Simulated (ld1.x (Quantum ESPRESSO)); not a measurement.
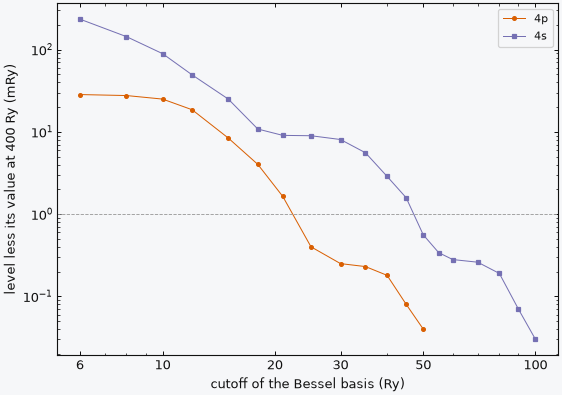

The pseudo-atom Hamiltonian at the reference potential is diagonalised in spherical Bessel functions (20 bohr box) up to the cutoff. Curves: distance of each valence level from its value at 400 Ry.

- Cutoffs for 10 and 1 mRy in the occupation-weighted sum of levels: 40 Ry and 55 Ry, on the ladder of cutoffs that was run.
- Cutoffs from which each level stays within 1 mRy: 4p: 25 Ry; 4s: 50 Ry.
- Hardest occupied shell: 4s: its level needs 50 Ry to come within 1 mRy, against 25 Ry for 4p.

Run report: Se, pseudopotential generation (part 1 of 2)

Selenium (Se, Z = 34), core [Ar] 3d10, reference valence 4s2 4p4, valence charge 6. Computed at this level: TM potential, PBE, scalar-relativistic, made with ld1.x (Quantum ESPRESSO) 7.5.

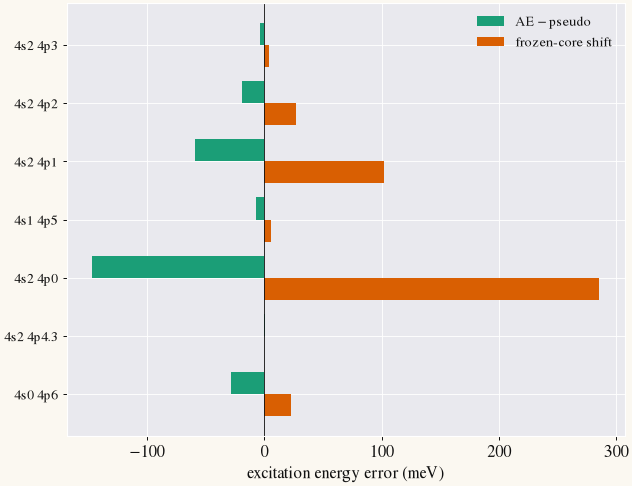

Errors, all-electron minus pseudo, of the energies of valence configurations relative to the unpolarised reference 4s2 4p4. The frozen-core shift is the all-electron excitation energy with the core held at its reference shape less the relaxed one.

- Worst configuration: 4s2 4p0 (charge +4): the error is -147 meV on an all-electron energy of +104.25 eV relative to the reference, or 0.14 %.
- Configurations within 10 meV and within 50 meV: 3 and 5 of 7.
- Errors in meV: 4s2 4p3: -3.6; 4s2 4p2: -19; 4s2 4p1: -59; 4s1 4p5: -7.0; 4s2 4p0: -147; 4s2 4p4.3: +0.2; 4s0 4p6: -28.

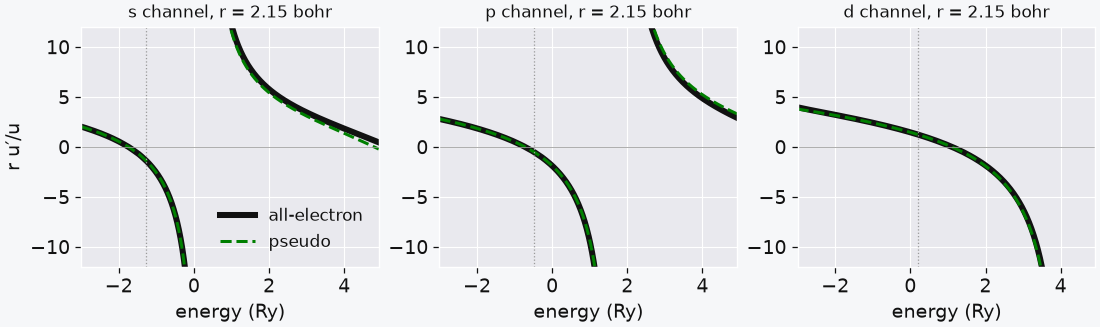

Logarithmic derivatives r u′/u at the test radius against energy, all-electron atom (solid) and pseudo-atom (dashed). Here u = r R(r). The dotted line marks the reference energy of the channel.

- Zeros of the logarithmic derivative: s: all-electron -1.7 Ry, pseudo -1.7 and 4.8 Ry; p: all-electron -0.7 Ry, pseudo -0.7 Ry; d: all-electron 1.1 Ry, pseudo 1.1 Ry.
- Ghost states: the plot shows none: pseudo and all-electron curves have the same branches in all channels drawn. The separate test gives: no ghost state below the valence levels in the p, d, s, f channels.

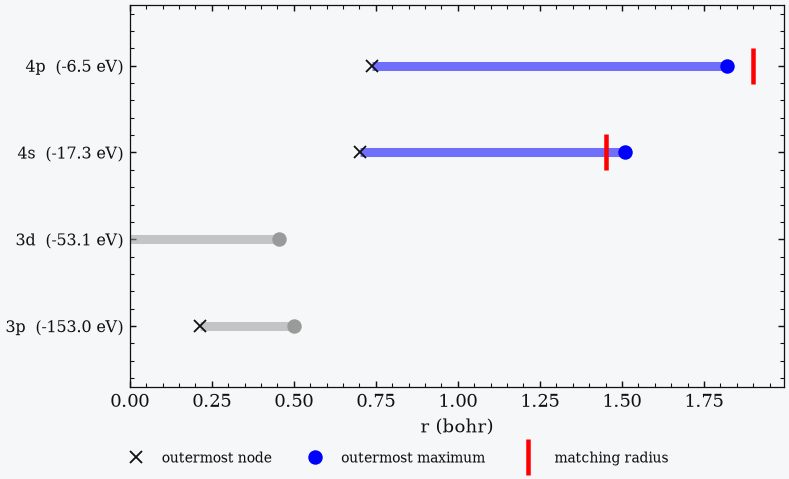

Outer shells of the all-electron reference atom: each bar runs from the outermost node (or the nucleus) to the outermost maximum of u(r); the tick is the radius chosen for the pseudo-wave. Shells without a tick have no pseudo-wave of their own. Levels, nodes and maxima are from ld1.x, scalar-relativistic.

- Radii against the shells: 4s: 1.45 bohr, between node and maximum; 4p: 1.90 bohr, outside the maximum.

These pictures come from the run below.

**Input file**
```
 &input
   title='Se', zed=34., rel=1, dft='PBE', iswitch=3,
   config='[Ar] 3d10 4s2 4p4 4d-2',
   nld=3, rlderiv=2.15, eminld=-3.0, emaxld=5.0, deld=0.02
 /
 &inputp
   pseudotype=2, tm=.true., lloc=0,
   nlcc=.true., new_core_ps=.true.,
   file_pseudopw='Se.UPF', file_wfcaegen='ae.wfc', file_wfcncgen='nc.wfc', file_beta='beta', file_chi='chi'
 /
3
4P  2  1   4.00   0.00  1.90  1.90  0.0
4D  3  2  -2.00   0.20  1.95  1.95  0.0
4S  1  0   2.00   0.00  1.45  1.45  0.0
 &test
   configts(1)='4s2 4p4'
 /
```

**Input of the test run**
```
 &input
   title='Se', zed=34., rel=1, dft='PBE', iswitch=2,
   config='[Ar] 3d10 4s2 4p4 4d-2'
 /
 &test
   file_pseudo='Se.UPF', nconf=8,
   configts(1)='4s2 4p4',
   configts(2)='4s2 4p3',
   configts(3)='4s2 4p2',
   configts(4)='4s2 4p1',
   configts(5)='4s1 4p5',
   configts(6)='4s2 4p0',
   configts(7)='4s2 4p4.3',
   configts(8)='4s0 4p6'
 /
```

Launched with:
```bash
ld1.x < Se.in > Se.out
```

**Log**
```
     Program LD1 v.7.5
     --------------------------- All-electron run ----------------------------

     Se
     scalar relativistic calculation

     atomic number is 34.00
     dft =PBE   lsd =0 sic =0 latt =0  beta=0.20 tr2=1.0E-14
     Exchange-correlation= PBE
                           (   1   4   3   4   0   0   0)
     mesh =1211 r(mesh) =  99.34906 a.u. xmin = -7.00 dx = 0.01250
     1 Ry =  13.60569312 eV, c = 137.03599908

     n l     nl                  e(Ry)          e(Ha)          e(eV)
     1 0     1S 1( 2.00)      -919.1109      -459.5554    -12505.1404
     2 0     2S 1( 2.00)      -118.1270       -59.0635     -1607.1992
     2 1     2P 1( 6.00)      -103.8987       -51.9494     -1413.6139
     3 0     3S 1( 2.00)       -15.6929        -7.8465      -213.5132
     3 1     3P 1( 6.00)       -11.2438        -5.6219      -152.9802
     3 2     3D 1(10.00)        -3.9046        -1.9523       -53.1252
     4 0     4S 1( 2.00)        -1.2706        -0.6353       -17.2871
     4 1     4P 1( 4.00)        -0.4786        -0.2393        -6.5114

     final scf error:  7.2E-15 reached in  37 iterations

     Etot =   -4859.930912 Ry,   -2429.965456 Ha,  -66122.728588 eV

     Ekin =    4959.210068 Ry,    2479.605034 Ha,   67473.490323 eV
     Encl =  -11716.142983 Ry,   -5858.071491 Ha, -159406.246009 eV
     Eh   =    2072.608841 Ry,    1036.304420 Ha,   28199.279851 eV
     Exc  =    -175.606838 Ry,     -87.803419 Ha,   -2389.252753 eV

     normalization and overlap integrals

     s(1S/1S) =  1.000000  <r> =   0.0441  <r2> =    0.0026  r(max) =   0.0287
     s(2S/2S) =  1.000000  <r> =   0.1959  <r2> =    0.0453  r(max) =   0.1651
     s(2P/2P) =  1.000000  <r> =   0.1711  <r2> =    0.0359  r(max) =   0.1318
     s(3S/3S) =  1.000000  <r> =   0.5740  <r2> =    0.3794  r(max) =   0.5021
     s(3P/3P) =  1.000000  <r> =   0.5896  <r2> =    0.4078  r(max) =   0.5021
     s(3D/3D) =  1.000000  <r> =   0.6306  <r2> =    0.4978  r(max) =   0.4544
     s(4S/4S) =  1.000000  <r> =   1.7954  <r2> =    3.7077  r(max) =   1.5085
     s(4P/4P) =  1.000000  <r> =   2.3024  <r2> =    6.2781  r(max) =   1.8196

     ------------------------ End of All-electron run ------------------------

     --------------------- Generating NC pseudopotential ---------------------

      Generating local pot.: lloc=0, matching radius rcloc =   1.4500

      Computing core charge for nlcc:

       r > 1.15 : true rho core
      Core charge pseudized with two Bessel functions
      Integrated core pseudo-charge :  11.07

      Wfc   4P  rcut= 1.913  Using Troullier-Martins method

      Wfc   4D  rcut= 1.961  Using Troullier-Martins method

     ------------------- End of pseudopotential generation -------------------

     --------------------------- All-electron run ----------------------------

     Se
     scalar relativistic calculation

     atomic number is 34.00
     dft =PBE   lsd =0 sic =0 latt =0  beta=0.20 tr2=1.0E-14
     Exchange-correlation= PBE
                           (   1   4   3   4   0   0   0)
     mesh =1211 r(mesh) =  99.34906 a.u. xmin = -7.00 dx = 0.01250
     1 Ry =  13.60569312 eV, c = 137.03599908

     n l     nl                  e(Ry)          e(Ha)          e(eV)
     1 0     1S 1( 2.00)      -919.1109      -459.5554    -12505.1404
     2 0     2S 1( 2.00)      -118.1270       -59.0635     -1607.1992
     2 1     2P 1( 6.00)      -103.8987       -51.9494     -1413.6139
     3 0     3S 1( 2.00)       -15.6929        -7.8465      -213.5132
     3 1     3P 1( 6.00)       -11.2438        -5.6219      -152.9802
     3 2     3D 1(10.00)        -3.9046        -1.9523       -53.1252
     4 0     4S 1( 2.00)        -1.2706        -0.6353       -17.2871
     4 1     4P 1( 4.00)        -0.4786        -0.2393        -6.5114

     final scf error:  7.2E-15 reached in  37 iterations

     Etot =   -4859.930912 Ry,   -2429.965456 Ha,  -66122.728588 eV

     Ekin =    4959.210068 Ry,    2479.605034 Ha,   67473.490323 eV
     Encl =  -11716.142983 Ry,   -5858.071491 Ha, -159406.246009 eV
     Eh   =    2072.608841 Ry,    1036.304420 Ha,   28199.279851 eV
     Exc  =    -175.606838 Ry,     -87.803419 Ha,   -2389.252753 eV

     normalization and overlap integrals

     s(1S/1S) =  1.000000  <r> =   0.0441  <r2> =    0.0026  r(max) =   0.0287
     s(2S/2S) =  1.000000  <r> =   0.1959  <r2> =    0.0453  r(max) =   0.1651
     s(2P/2P) =  1.000000  <r> =   0.1711  <r2> =    0.0359  r(max) =   0.1318
     s(3S/3S) =  1.000000  <r> =   0.5740  <r2> =    0.3794  r(max) =   0.5021
     s(3P/3P) =  1.000000  <r> =   0.5896  <r2> =    0.4078  r(max) =   0.5021
     s(3D/3D) =  1.000000  <r> =   0.6306  <r2> =    0.4978  r(max) =   0.4544
     s(4S/4S) =  1.000000  <r> =   1.7954  <r2> =    3.7077  r(max) =   1.5085
     s(4P/4P) =  1.000000  <r> =   2.3024  <r2> =    6.2781  r(max) =   1.8196

     ------------------------ End of All-electron run ------------------------

     Computing logarithmic derivative in   2.15418
     Computing logarithmic derivative in   2.15418
     Computing the partial wave expansion
       no projector for channel:   0
     R is outside the sphere for l=    1 j= 0.00
     R is outside the sphere for l=    2 j= 0.00

     ---------------------- Testing the pseudopotential ----------------------

     Se
     scalar relativistic calculation

     atomic number is 34.00   valence charge is  6.00
     dft =PBE   lsd =0 sic =0 latt =0  beta=0.20 tr2=1.0E-14
     mesh =1211 r(mesh) =  99.34906 xmin = -7.00 dx = 0.01250

     n l     nl             e AE (Ry)        e PS (Ry)    De AE-PS (Ry)
     1 0     4S   1( 2.00)       -1.27058       -1.27059        0.00001
     2 1     4P   1( 4.00)       -0.47858       -0.47858        0.00000

     eps = 8.4E-15  iter =  9

     Etot =   -4859.930912 Ry,   -2429.965456 Ha,  -66122.728588 eV
     Etotps =   -43.058304 Ry,     -21.529152 Ha,    -585.838070 eV

     Ekin =       6.089638 Ry,       3.044819 Ha,      82.853746 eV
     Encl =     -35.561019 Ry,     -17.780510 Ha,    -483.832312 eV
     Ehrt =      15.301518 Ry,       7.650759 Ha,     208.187752 eV
     Ecxc =     -28.909953 Ry,     -14.454976 Ha,    -393.339945 eV
     (Ecc =     -24.207933 Ry,     -12.103967 Ha,    -329.365713 eV)
     Epseu=       0.021512 Ry,       0.010756 Ha,       0.292688 eV

     ---------------------- End of pseudopotential test ----------------------
```

**Output of the test run (extracts)**
```
     ---------------------- Testing the pseudopotential ----------------------

     Se
     scalar relativistic calculation

     atomic number is 34.00   valence charge is  6.00
     dft =PBE   lsd =0 sic =0 latt =0  beta=0.20 tr2=1.0E-14
     mesh =1211 r(mesh) =  99.34906 xmin = -7.00 dx = 0.01250

     n l     nl             e AE (Ry)        e PS (Ry)    De AE-PS (Ry)
     1 0     4S   1( 2.00)       -1.27058       -1.27059        0.00001
     2 1     4P   1( 4.00)       -0.47858       -0.47858        0.00000

     eps = 1.3E-16  iter = 11

     Etot =   -4859.930912 Ry,   -2429.965456 Ha,  -66122.728588 eV
     Etotps =   -43.058304 Ry,     -21.529152 Ha,    -585.838075 eV

     Ekin =       6.089638 Ry,       3.044819 Ha,      82.853740 eV
     Encl =     -35.561019 Ry,     -17.780509 Ha,    -483.832311 eV
     Ehrt =      15.301518 Ry,       7.650759 Ha,     208.187752 eV
     Ecxc =     -28.909953 Ry,     -14.454976 Ha,    -393.339945 eV
     (Ecc =     -24.207933 Ry,     -12.103967 Ha,    -329.365713 eV)
     Epseu=       0.021512 Ry,       0.010756 Ha,       0.292688 eV

     ---------------------- End of pseudopotential test ----------------------

     ---------------------- Testing the pseudopotential ----------------------

     Se
     scalar relativistic calculation

     atomic number is 34.00   valence charge is  6.00
     dft =PBE   lsd =0 sic =0 latt =0  beta=0.20 tr2=1.0E-14
     mesh =1211 r(mesh) =  99.34906 xmin = -7.00 dx = 0.01250

     n l     nl             e AE (Ry)        e PS (Ry)    De AE-PS (Ry)
     1 0     4S   1( 2.00)       -1.97407       -1.97478        0.00071
     2 1     4P   1( 3.00)       -1.13236       -1.13273        0.00037

     eps = 9.8E-15  iter = 10

     Etot =   -4859.133820 Ry,   -2429.566910 Ha,  -66111.883602 eV
     Etotps =   -42.260948 Ry,     -21.130474 Ha,    -574.989490 eV
     dEtot_ae =       0.797092 Ry
     dEtot_ps =       0.797356 Ry,   Delta E=      -0.000265 Ry

     Ekin =       5.585748 Ry,       2.792874 Ha,      75.997976 eV
     Encl =     -30.978472 Ry,     -15.489236 Ha,    -421.483581 eV
     Ehrt =      11.439103 Ry,       5.719552 Ha,     155.636927 eV
     Ecxc =     -28.325046 Ry,     -14.162523 Ha,    -385.381884 eV
     (Ecc =     -24.207933 Ry,     -12.103967 Ha,    -329.365713 eV)
     Epseu=       0.017718 Ry,       0.008859 Ha,       0.241072 eV

     ---------------------- End of pseudopotential test ----------------------
```

(Continued in part 2.) Outcome of the run: generated.

Cost: the calculation behind this took 2 s of wall time on one thread (processor not recorded).
